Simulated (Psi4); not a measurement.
## Run report: AlClF2, property calculation

System: AlClF2.
Method: PBE/6-311+G**, RKS (Psi4 1.11).

The geometry comes from this level: PBE0-D4/def2-TZVP.

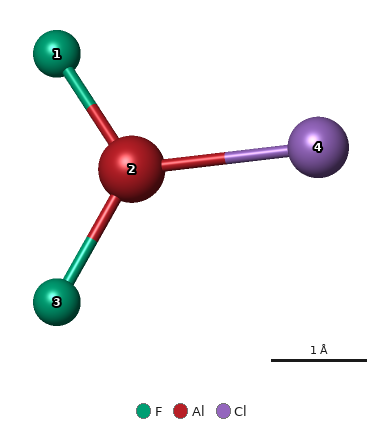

**Figure 1.** The structure as given in the input (ball-and-stick view, seen at an oblique angle; atoms are numbered from 1 in the order of the input). Sticks mark near contacts. Bond lengths as drawn: Al–Cl 2.06 Å and Al–F 1.63 Å.

The input (job.py)
```python
import psi4

psi4.set_memory(1600000000)
psi4.set_num_threads(1)
psi4.core.set_output_file('output.dat', False)

mol = psi4.geometry("""
F      0.997200     0.721760     1.149640
Al     0.069280    -0.050750     0.053570
F      0.273490    -1.653820    -0.164660
Cl    -1.339980     0.982810    -1.038560
units angstrom
symmetry c1
""")

psi4.set_options({
    'basis': '6-311+G**',
    'puream': True,
    'scf_type': 'pk',
    'dft_radial_points': 99,
    'dft_spherical_points': 590,
})

e, wfn = psi4.energy("pbe", molecule=mol, return_wfn=True)
psi4.oeprop(wfn, "DIPOLE", "QUADRUPOLE", "MULLIKEN_CHARGES", "LOWDIN_CHARGES", title="PBE")
print('E =', round(e, 9))
```

Run on 1 thread of Intel Xeon @ 2.70GHz, 189 GiB of memory available, shared host.

Run as:
```bash
python job.py
```

What the program printed
```
=> Loading Basis Set <=

    Name: 6-311+G**
    Role: ORBITAL
    Keyword: BASIS

         ---------------------------------------------------------
                                   SCF
                              RKS Reference
                        1 Threads,   1525 MiB Core
         ---------------------------------------------------------

  ==> Geometry <==

    Molecular point group: c1
    Full point group: C1

    Geometry (in Angstrom), charge = 0, multiplicity = 1:

       Center              X                  Y                   Z               Mass
    ------------   -----------------  -----------------  -----------------  -----------------
         F            1.205782149638     0.568771484575     1.311313402289    18.998403162730
         AL           0.277862149638    -0.203738515425     0.215243402289    26.981538530000
         F            0.482072149638    -1.806808515425    -0.002986597711    18.998403162730
         CL          -1.131397850362     0.829821484575    -0.876886597711    34.968852682000

  Running in c1 symmetry.

  Rotational constants: A =      0.22479  B =      0.10665  C =      0.07233 [cm^-1]
  Rotational constants: A =   6739.13738  B =   3197.27970  C =   2168.47854 [MHz]
  Nuclear repulsion =  198.347935170660406

  Charge       = 0
  Multiplicity = 1
  Electrons    = 48
  Nalpha       = 24
  Nbeta        = 24

  ==> Algorithm <==

  SCF Algorithm Type is PK.
  DIIS enabled.
  MOM disabled.
  Fractional occupation disabled.
  Guess Type is SAD.
  Energy threshold   = 1.00e-06
  Density threshold  = 1.00e-06
  Integral threshold = 1.00e-12

  ==> Primary Basis <==

  Basis Set: 6-311+G**
    Blend: 6-311+G**
    Number of shells: 48
    Number of basis functions: 104
    Number of Cartesian functions: 108
    Spherical Harmonics?: true
    Max angular momentum: 2

  ==> DFT Potential <==

   => LibXC <=

    Version 7.1.2

   => Composite Functional: PBE <=

    PBE GGA Exchange-Correlation Functional

    Deriv               =              1
    GGA                 =           TRUE
    Meta                =          FALSE

    Exchange Hybrid     =          FALSE
    MP2 Hybrid          =          FALSE

   => Exchange Functionals <=

    1.0000     XC_GGA_X_PBE

   => Correlation Functionals <=

    1.0000     XC_GGA_C_PBE

   => LibXC Density Thresholds  <==

    XC_GGA_C_PBE:  1.00E-12
    XC_GGA_X_PBE:  1.00E-15

   => Molecular Quadrature <=

    Radial Scheme          =       TREUTLER
    Pruning Scheme         =           NONE
    Nuclear Scheme         =       TREUTLER

    Blocking Scheme        =         OCTREE
    BS radius alpha        =              1
    Pruning alpha          =              1
    Radial Points          =             99
    Spherical Points       =            590
    Total Points           =         226625
    Total Blocks           =           1723
    Max Points             =            256
    Max Functions          =             94
    Weights Tolerance      =       1.00E-15

  ==> Integral Setup <==

  Using in-core PK algorithm.
   Calculation information:
      Number of atoms:                   4
      Number of AO shells:              48
      Number of primitives:             89
      Number of atomic orbitals:       108
      Number of basis functions:       104

      Integral cutoff                 1.00e-12
      Number of threads:                 1

  Performing in-core PK
  Using 29817060 doubles for integral storage.
  We computed 530354 shell quartets total.
  Whereas there are 692076 unique shell quartets.

  ==> DiskJK: Disk-Based J/K Matrices <==

    J tasked:                  Yes
    K tasked:                   No
    wK tasked:                  No
    Memory [MiB]:              892
    Schwarz Cutoff:          1E-12

  Cached 50.0% of DFT collocation blocks in 0.228 [GiB].

  Minimum eigenvalue in the overlap matrix is 1.5041694982E-03.
  Reciprocal condition number of the overlap matrix is 2.4363781559E-04.
    Using symmetric orthogonalization.

  ==> Pre-Iterations <==

  SCF Guess: Superposition of Atomic Densities via on-the-fly atomic UHF (no occupation information).

   -------------------------
    Irrep   Nso     Nmo
   -------------------------
     A        104     104
   -------------------------
    Total     104     104
   -------------------------

  ==> Iterations <==

                        Total Energy        Delta E     RMS |[F,P]|

   @RKS iter SAD:  -901.56119939670327   -9.01561e+02   0.00000e+00
   @RKS iter   1:  -901.88383706167701   -3.22638e-01   7.96291e-03 DIIS/ADIIS
   @RKS iter   2:  -901.02798995691046    8.55847e-01   1.74968e-02 DIIS/ADIIS
   @RKS iter   3:  -902.08116567725142   -1.05318e+00   1.81258e-03 DIIS/ADIIS
   @RKS iter   4:  -902.09422527163804   -1.30596e-02   5.64647e-04 DIIS/ADIIS
   @RKS iter   5:  -902.09561009558593   -1.38482e-03   2.11256e-04 DIIS/ADIIS
   @RKS iter   6:  -902.09582009545647   -2.10000e-04   4.93557e-05 DIIS
   @RKS iter   7:  -902.09583102370834   -1.09283e-05   1.29984e-05 DIIS
   @RKS iter   8:  -902.09583167314008   -6.49432e-07   5.59319e-07 DIIS
  Energy and wave function converged.

  ==> Post-Iterations <==

   Electrons on quadrature grid:
      Ntotal   =   48.0000010258 ; deviation = 1.026e-06

    Orbital Energies [Eh]
    ---------------------

    Doubly Occupied:

       1A   -100.709320     2A    -55.447047     3A    -24.249684
       4A    -24.249670     5A     -9.203554     6A     -7.026397
       7A     -7.021320     8A     -7.020352     9A     -4.010091
      10A     -2.616273    11A     -2.610661    12A     -2.610538
      13A     -1.086084    14A     -1.077785    15A     -0.772143
      16A     -0.453810    17A     -0.415180    18A     -0.400308
      19A     -0.392092    20A     -0.377041    21A     -0.370009
      22A     -0.369596    23A     -0.324370    24A     -0.315812

    Virtual:

      25A     -0.094184    26A     -0.054780    27A      0.012412
      28A      0.014702    29A      0.031191    30A      0.034501
      31A      0.063540    32A      0.066521    33A      0.082049
      34A      0.093039    35A      0.105435    36A      0.128432
      37A      0.179657    38A      0.190754    39A      0.201356
      40A      0.208904    41A      0.212996    42A      0.242368
      43A      0.258634    44A      0.259398    45A      0.301316
      46A      0.305489    47A      0.357809    48A      0.399658
      49A      0.413448    50A      0.417601    51A      0.447743
      52A      0.447927    53A      0.477733    54A      0.579215
      55A      0.695375    56A      0.698477    57A      0.706015
      58A      0.746589    59A      0.779701    60A      0.787517
      61A      0.793963    62A      0.877092    63A      0.879511
      64A      0.952759    65A      1.218755    66A      1.221824
      67A      1.254645    68A      1.284407    69A      1.303177
      70A      1.325145    71A      1.371626    72A      1.873240
      73A      1.892032    74A      2.162698    75A      2.179739
      76A      2.279637    77A      3.657610    78A      3.658418
      79A      3.659478    80A      3.668804    81A      3.675943
      82A      3.697121    83A      3.731172    84A      3.768341
      85A      3.867119    86A      4.069657    87A      4.321676
      88A      6.118470    89A      6.155755    90A      6.173988
      91A      6.177203    92A      6.212128    93A      6.217319
      94A      7.740109    95A      7.977688    96A      8.142173
      97A      9.495931    98A     25.618552    99A     25.651304
     100A     25.981022   101A     66.313662   102A     66.327788
     103A    119.667380   104A    214.781601

    Final Occupation by Irrep:
              A
    DOCC [    24 ]
    NA   [    24 ]
    NB   [    24 ]

  @RKS Final Energy:  -902.09583167314008

   => Energetics <=

    Nuclear Repulsion Energy =            198.3479351706604064
    One-Electron Energy =               -1646.7735175936716132
    Two-Electron Energy =                 613.7834774633054167
    DFT Exchange-Correlation Energy =     -67.4537267134342642
    Empirical Dispersion Energy =           0.0000000000000000
    VV10 Nonlocal Energy =                  0.0000000000000000
    Total Energy =                       -902.0958316731400828

Computation Completed

Properties will be evaluated at   0.000000,   0.000000,   0.000000 [a0]

Properties computed using the SCF density matrix

 Multipole Moments:

 ------------------------------------------------------------------------------------
     Multipole            Electronic (a.u.)      Nuclear  (a.u.)        Total (a.u.)
 ------------------------------------------------------------------------------------

 L = 1.  Multiply by 2.5417464519 to convert [e a0] to [Debye]
 Dipole X            :          0.6898526           -0.8142203           -0.1243677
 Dipole Y            :         -0.5058012            0.5972125            0.0914113
 Dipole Z            :          0.5342833           -0.6311056           -0.0968223
 Magnitude           :                                                    0.1822029

 ------------------------------------------------------------------------------------

	total time  =          9 seconds =       0.15 minutes

Properties will be evaluated at   0.000000,   0.000000,   0.000000 [a0]

Properties computed using the PBE density matrix

 Multipole Moments:

 ------------------------------------------------------------------------------------
     Multipole            Electronic (a.u.)      Nuclear  (a.u.)        Total (a.u.)
 ------------------------------------------------------------------------------------

 L = 1.  Multiply by 2.5417464519 to convert [e a0] to [Debye]
 Dipole X            :          0.6898526           -0.8142203           -0.1243677
 Dipole Y            :         -0.5058012            0.5972125            0.0914113
 Dipole Z            :          0.5342833           -0.6311056           -0.0968223
 Magnitude           :                                                    0.1822029

 L = 2.  Multiply by 1.3450342976 to convert [e a0^2] to [Debye ang]
 Quadrupole XX       :       -161.1913228          135.4914557          -25.6998672
 Quadrupole XY       :         66.1223856          -65.5765851            0.5458005
 Quadrupole XZ       :       -116.7806817          113.7769829           -3.0036988
 Quadrupole YY       :       -187.9448843          159.0495385          -28.8953458
 Quadrupole YZ       :         20.9206698          -22.0663154           -1.1456456
 Quadrupole ZZ       :       -129.7351085          104.0967683          -25.6383401
 Traceless XX        :         -1.5675510            2.6122015            1.0446505
 Traceless YY        :        -28.3211124           26.1702844           -2.1508281
 Traceless ZZ        :         29.8886634          -28.7824858            1.1061776

 ------------------------------------------------------------------------------------
  Mulliken Charges: (a.u.)
   Center  Symbol    Alpha    Beta     Spin     Total
       1     F     4.61273  4.61273  0.00000 -0.22545
       2    AL     6.17747  6.17747  0.00000  0.64507
       3     F     4.61272  4.61272  0.00000 -0.22543
       4    CL     8.59709  8.59709  0.00000 -0.19418

   Total alpha = 24.00000, Total beta = 24.00000, Total charge =  0.00000

  Lowdin Charges: (a.u.)
   Center  Symbol    Alpha    Beta     Spin     Total
       1     F     4.66477  4.66477  0.00000 -0.32955
       2    AL     6.14850  6.14850  0.00000  0.70300
       3     F     4.66477  4.66477  0.00000 -0.32953
       4    CL     8.52196  8.52196  0.00000 -0.04393

  Total alpha = 24.00000, Total beta = 24.00000, Total charge =  0.00000
```

Standard output
```
E = -902.095831673
```

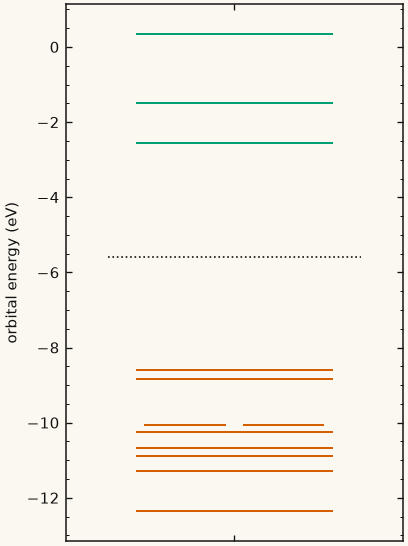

**Figure 2.** Orbital energies near the frontier; the dotted line parts filled from empty levels, and levels within 0.02 eV of each other stand side by side. Highest filled −8.59 eV, lowest empty −2.56 eV, 6.03 eV apart.

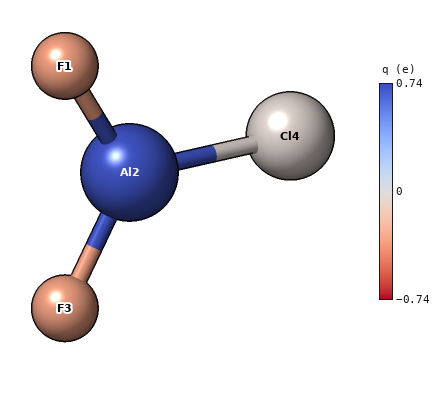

**Figure 3.** Löwdin charges, as the colour of each atom (ball-and-stick view, seen at a tilt; atoms are numbered from 1 in the order of the input). By element: F −0.33, Al +0.70 and Cl −0.04 e.

Key numbers

```json
{"quantity": "outcome", "value": "converged"}
{"quantity": "total energy", "value": "−902.095832 hartree"}
{"quantity": "basis functions", "value": "104"}
{"quantity": "HOMO", "value": "−8.59 eV"}
{"quantity": "LUMO", "value": "−2.56 eV"}
{"quantity": "dipole moment", "value": "0.46 D"}
{"quantity": "wall time", "value": "11 s"}
{"quantity": "peak memory", "value": "0.67 GiB"}
```
